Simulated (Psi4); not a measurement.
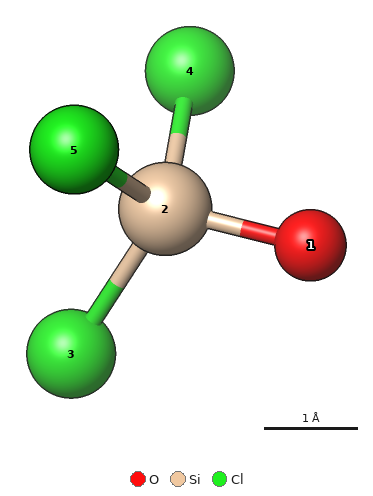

Figure 1. The structure as given in the input (ball-and-stick view, seen at a tilt; atoms are numbered from 1 in the order of the input).

**SiCl3O: geometry relaxation (part 1 of 2)**

SiCl3O, multiplicity 2, SMILES [O][Si](Cl)(Cl)Cl, computed with PBE0/def2-TZVP, UKS, dispersion D4 (Psi4 1.11).

The geometry comes from this level: PBE0-D4/def2-TZVP.

Log:
```
Psi4 1.11 release

gradient() will perform analytic gradient computation.

   => Loading Basis Set <=

    Name: DEF2-TZVP
    Role: ORBITAL
    Keyword: BASIS

   => PBE0-D4(BJ,EEQ)ATM: Empirical Dispersion <=

        a1 =       0.400856
        a2 =       5.029288
       alp =      16.000000
        s6 =       1.000000
        s8 =       1.200655
        s9 =       1.000000
        ga =       3.000000
        gc =       2.000000
        wf =       6.000000

         ---------------------------------------------------------
                                   SCF
                              UKS Reference
                        1 Threads,   1525 MiB Core
         ---------------------------------------------------------

  ==> Geometry <==

    Molecular point group: c1
    Full point group: C1

    Geometry (in Angstrom), charge = 0, multiplicity = 2:

       Center              X                  Y                   Z               Mass
    ------------   -----------------  -----------------  -----------------  -----------------
         O            0.908960589290    -1.190864654291     1.183427625645    15.994914619570
         SI           0.132560589290    -0.138864654291     0.185127625645    27.976926534650
         CL          -1.442539410710     0.735535345709     1.094627625645    34.968852682000
         CL          -0.448839410710    -1.385564654291    -1.294572374355    34.968852682000
         CL           1.369560589290     1.305835345709    -0.489472374355    34.968852682000

  Running in c1 symmetry.

  Rotational constants: A =      0.06468  B =      0.06188  C =      0.04351 [cm^-1]
  Rotational constants: A =   1938.95967  B =   1855.08531  C =   1304.41234 [MHz]
  Nuclear repulsion =  433.997072395605301

  Charge       = 0
  Multiplicity = 2
  Electrons    = 73
  Nalpha       = 37
  Nbeta        = 36

  ==> Algorithm <==

  SCF Algorithm Type is DF.
  DIIS enabled.
  MOM disabled.
  Fractional occupation disabled.
  Guess Type is SAD.
  Energy threshold   = 1.00e-08
  Density threshold  = 1.00e-08
  Integral threshold = 1.00e-12

  ==> Primary Basis <==

  Basis Set: DEF2-TZVP
    Blend: DEF2-TZVP
    Number of shells: 63
    Number of basis functions: 179
    Number of Cartesian functions: 204
    Spherical Harmonics?: true
    Max angular momentum: 3

  ==> DFT Potential <==

   => LibXC <=

    Version 7.1.2

   => Composite Functional: PBE0-D4BJEEQATM <=

    PBE0-d4bjeeqatm Hyb-GGA Exchange-Correlation Functional

    Deriv               =              1
    GGA                 =           TRUE
    Meta                =          FALSE

    Exchange Hybrid     =           TRUE
    MP2 Hybrid          =          FALSE

   => Exchange Functionals <=

    0.7500   Perdew, Burke & Ernzerhof

   => Exact (HF) Exchange <=

    0.2500               HF

   => Correlation Functionals <=

    1.0000   Perdew, Burke & Ernzerhof

   => LibXC Density Thresholds  <==

    XC_HYB_GGA_XC_PBEH:  1.00E-15

   => Molecular Quadrature <=

    Radial Scheme          =       TREUTLER
    Pruning Scheme         =           NONE
    Nuclear Scheme         =       TREUTLER

    Blocking Scheme        =         OCTREE
    BS radius alpha        =              1
    Pruning alpha          =              1
    Radial Points          =             75
    Spherical Points       =            302
    Total Points           =         106271
    Total Blocks           =            866
    Max Points             =            256
    Max Functions          =            162
    Weights Tolerance      =       1.00E-15

   => Loading Basis Set <=

    Name: (DEF2-TZVP AUX)
    Role: JKFIT
    Keyword: DF_BASIS_SCF

  ==> Integral Setup <==

  DFHelper Memory: AOs need 0.141 GiB; user supplied 0.749 GiB.
  SCF_SUBTYPE=INCORE selected. In-core MEM_DF algorithm will be used.
  Using in-core AOs.

  ==> MemDFJK: Density-Fitted J/K Matrices <==

    J tasked:                   Yes
    K tasked:                   Yes
    wK tasked:                   No
    Memory [MiB]:               766
    Algorithm:                 Core
    Schwarz Cutoff:           1E-12
    Mask sparsity (%):       6.0173
    Fitting Condition:        1E-10

   => Auxiliary Basis Set <=

  Basis Set: (DEF2-TZVP AUX)
    Blend: DEF2-UNIVERSAL-JKFIT
    Number of shells: 177
    Number of basis functions: 589
    Number of Cartesian functions: 713
    Spherical Harmonics?: true
    Max angular momentum: 4

  Cached 100.0% of DFT collocation blocks in 0.369 [GiB].

  Minimum eigenvalue in the overlap matrix is 3.7484369567E-03.
  Reciprocal condition number of the overlap matrix is 7.9937611987E-04.
    Using symmetric orthogonalization.

  ==> Pre-Iterations <==

  SCF Guess: Superposition of Atomic Densities via on-the-fly atomic UHF (no occupation information).

   -------------------------
    Irrep   Nso     Nmo
   -------------------------
     A        179     179
   -------------------------
    Total     179     179
   -------------------------

  ==> Iterations <==

                           Total Energy        Delta E     RMS |[F,P]|

   @DF-UKS iter SAD: -1744.67775335837950   -1.74468e+03   0.00000e+00
   @DF-UKS iter   1: -1744.40000057572843    2.77753e-01   5.40152e-03 DIIS/ADIIS
   @DF-UKS iter   2: -1738.50718218434804    5.89282e+00   1.44243e-02 DIIS/ADIIS
   @DF-UKS iter   3: -1744.81658983492457   -6.30941e+00   2.12908e-03 DIIS/ADIIS
   @DF-UKS iter   4: -1744.85586153300255   -3.92717e-02   1.16883e-03 DIIS/ADIIS
   @DF-UKS iter   5: -1744.87138741799208   -1.55259e-02   6.24334e-04 DIIS/ADIIS
   @DF-UKS iter   6: -1744.87685571350244   -5.46830e-03   3.17120e-04 DIIS/ADIIS
   @DF-UKS iter   7: -1744.87824177191442   -1.38606e-03   7.14526e-05 DIIS
   @DF-UKS iter   8: -1744.87831978261829   -7.80107e-05   1.69020e-05 DIIS
   @DF-UKS iter   9: -1744.87832447584105   -4.69322e-06   8.05339e-06 DIIS
   @DF-UKS iter  10: -1744.87832599859462   -1.52275e-06   3.33086e-06 DIIS
   @DF-UKS iter  11: -1744.87832649062670   -4.92032e-07   1.98435e-06 DIIS
   @DF-UKS iter  12: -1744.87832669912314   -2.08496e-07   8.43381e-07 DIIS
   @DF-UKS iter  13: -1744.87832679839676   -9.92736e-08   4.07047e-07 DIIS
   @DF-UKS iter  14: -1744.87832681952773   -2.11310e-08   1.09368e-07 DIIS
   @DF-UKS iter  15: -1744.87832682083172   -1.30399e-09   6.05962e-08 DIIS
   @DF-UKS iter  16: -1744.87832682133399   -5.02268e-10   5.09433e-08 DIIS
   @DF-UKS iter  17: -1744.87832682178191   -4.47926e-10   4.82753e-08 DIIS
   @DF-UKS iter  18: -1744.87832682243265   -6.50743e-10   4.61365e-08 DIIS
   @DF-UKS iter  19: -1744.87832682455883   -2.12617e-09   3.69454e-08 DIIS
   @DF-UKS iter  20: -1744.87832682747603   -2.91720e-09   1.77318e-08 DIIS
   @DF-UKS iter  21: -1744.87832682779617   -3.20142e-10   6.95237e-09 DIIS
  Energy and wave function converged.

  ==> Post-Iterations <==

   Electrons on quadrature grid:
      Nalpha   =   36.9999998910 ; deviation = -1.090e-07
      Nbeta    =   35.9999990782 ; deviation = -9.218e-07
      Ntotal   =   72.9999989692 ; deviation = -1.031e-06

   @Spin Contamination Metric:   3.939124156E-03
   @S^2 Expected:                7.500000000E-01
   @S^2 Observed:                7.539391242E-01
   @S   Expected:                5.000000000E-01
   @S   Observed:                5.000000000E-01

    Orbital Energies [Eh]
    ---------------------

    Alpha Occupied:

       1A   -101.739671     2A   -101.732240     3A   -101.732211
       4A    -66.374451     5A    -19.296837     6A     -9.566918
       7A     -9.559793     8A     -9.559763     9A     -7.298914
      10A     -7.294481    11A     -7.293213    12A     -7.291592
      13A     -7.291561    14A     -7.286794    15A     -7.286763
      16A     -7.286288    17A     -7.286259    18A     -5.443823
      19A     -3.779117    20A     -3.778382    21A     -3.777343
      22A     -1.063654    23A     -0.907470    24A     -0.879300
      25A     -0.873210    26A     -0.567631    27A     -0.501402
      28A     -0.471969    29A     -0.466680    30A     -0.442184
      31A     -0.401847    32A     -0.392423    33A     -0.390942
      34A     -0.390151    35A     -0.369890    36A     -0.360108
      37A     -0.355599

    Alpha Virtual:

      38A     -0.012461    39A      0.022831    40A      0.049538
      41A      0.050814    42A      0.112186    43A      0.139012
      44A      0.142469    45A      0.159124    46A      0.188615
      47A      0.189960    48A      0.203330    49A      0.212900
      50A      0.287321    51A      0.314623    52A      0.318285
      53A      0.319306    54A      0.339175    55A      0.343604
      56A      0.347741    57A      0.364690    58A      0.366805
      59A      0.386287    60A      0.402960    61A      0.412706
      62A      0.419403    63A      0.444409    64A      0.479362
      65A      0.492122    66A      0.528797    67A      0.547352
      68A      0.569112    69A      0.589410    70A      0.600656
      71A      0.616446    72A      0.631699    73A      0.657605
      74A      0.658326    75A      0.677748    76A      0.723730
      77A      0.749373    78A      0.760325    79A      0.911400
      80A      0.919054    81A      0.970196    82A      1.032259
      83A      1.051330    84A      1.065070    85A      1.096350
      86A      1.102276    87A      1.147068    88A      1.188017
      89A      1.211304    90A      1.230854    91A      1.240512
      92A      1.279765    93A      1.329352    94A      1.526917
      95A      1.532745    96A      1.554391    97A      1.581818
      98A      1.582782    99A      1.735329   100A      1.736706
     101A      1.741283   102A      1.756395   103A      1.772296
     104A      1.775055   105A      1.802475   106A      1.822023
     107A      1.824753   108A      1.861568   109A      1.879410
     110A      1.884178   111A      1.908381   112A      1.915798
     113A      1.925335   114A      1.946880   115A      1.958036
     116A      2.039188   117A      2.053047   118A      2.054209
     119A      2.058282   120A      2.060805   121A      2.061390
     122A      2.061517   123A      2.091157   124A      2.105762
     125A      2.139583   126A      2.190409   127A      2.191555
     128A      2.203474   129A      2.213412   130A      2.219946
     131A      2.232883   132A      2.243733   133A      2.244220
     134A      2.253268   135A      2.327630   136A      2.386121
     137A      2.412919   138A      2.507940   139A      2.550578
     140A      2.569312   141A      2.571092   142A      2.616261
     143A      2.627645   144A      2.653723   145A      2.762308
     146A      2.766382   147A      2.931704   148A      2.970568
     149A      2.977544   150A      3.370730   151A      5.053850
     152A      5.056808   153A      5.115084   154A      5.127144
     155A      5.131135   156A      5.185374   157A      5.195600
     158A      6.193575   159A      6.200125   160A      6.290180
     161A      6.311857   162A      6.488678   163A      6.507077
     164A      6.562014   165A      6.817433   166A     10.560692
     167A     10.745622   168A     10.751082   169A     10.758823
     170A     10.765176   171A     10.778333   172A     10.785838
     173A     11.102218   174A     11.120967   175A     11.711342
     176A     24.846565   177A     24.878243   178A     25.072383
     179A     43.381575

    Beta Occupied:

       1A   -101.738905     2A   -101.732151     3A   -101.732123
       4A    -66.374678     5A    -19.272290     6A     -9.566238
       7A     -9.559716     8A     -9.559687     9A     -7.297769
      10A     -7.292796    11A     -7.292790    12A     -7.291502
      13A     -7.291473    14A     -7.286530    15A     -7.286502
      16A     -7.286257    17A     -7.286229    18A     -5.444098
      19A     -3.779403    20A     -3.778638    21A     -3.777753
      22A     -0.993725    23A     -0.901451    24A     -0.876097
      25A     -0.872697    26A     -0.561237    27A     -0.469075
      28A     -0.467312    29A     -0.450412    30A     -0.392801
      31A     -0.392253    32A     -0.385138    33A     -0.384052
      34A     -0.374544    35A     -0.355650    36A     -0.350690

    Beta Virtual:
```

The Psi4 run behind this (5 atoms in its input) took 20 s (wall time) on one thread of Intel Xeon 6975P-C (Granite Rapids). The command was `psi4 job.dat job.out -n 1`. The host was shared with other jobs, which can slow a run.
